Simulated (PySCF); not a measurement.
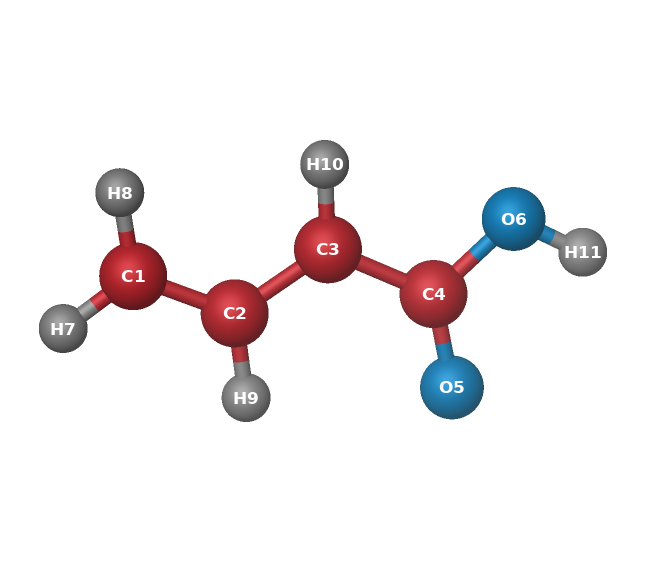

The species is neutral and a spin doublet. Computed geometry: GFN2-xTB optimisation. No frequency run is at hand to confirm it as a minimum. Properties computed with UKS B3LYP, pcH-1 on C H O, non-relativistic (PySCF 2.14.0).

Give the isotropic hyperfine couplings (Fermi-contact term alone) of C1, C2, C3, C4, O5, O6, H7, H8, H9, H10, H11.

```json
{"atom": "C1", "isotope": "13C", "a_iso (MHz)": "47.9"}
{"atom": "C2", "isotope": "13C", "a_iso (MHz)": "−43.5"}
{"atom": "C3", "isotope": "13C", "a_iso (MHz)": "50.4"}
{"atom": "C4", "isotope": "13C", "a_iso (MHz)": "−28.9"}
{"atom": "O5", "isotope": "17O", "a_iso (MHz)": "−8.5"}
{"atom": "O6", "isotope": "17O", "a_iso (MHz)": "1.7"}
{"atom": "H7", "isotope": "1H", "a_iso (MHz)": "−37.4"}
{"atom": "H8", "isotope": "1H", "a_iso (MHz)": "−35.5"}
{"atom": "H9", "isotope": "1H", "a_iso (MHz)": "11.2"}
{"atom": "H10", "isotope": "1H", "a_iso (MHz)": "−38.1"}
{"atom": "H11", "isotope": "1H", "a_iso (MHz)": "−2.8"}
```

Run time: the PySCF run behind this (11 atoms in its input) needed 24 s on one thread of Intel Xeon at 2.6 GHz, with a peak memory of 0.68 GiB. The host was shared with other jobs, which can slow a run.
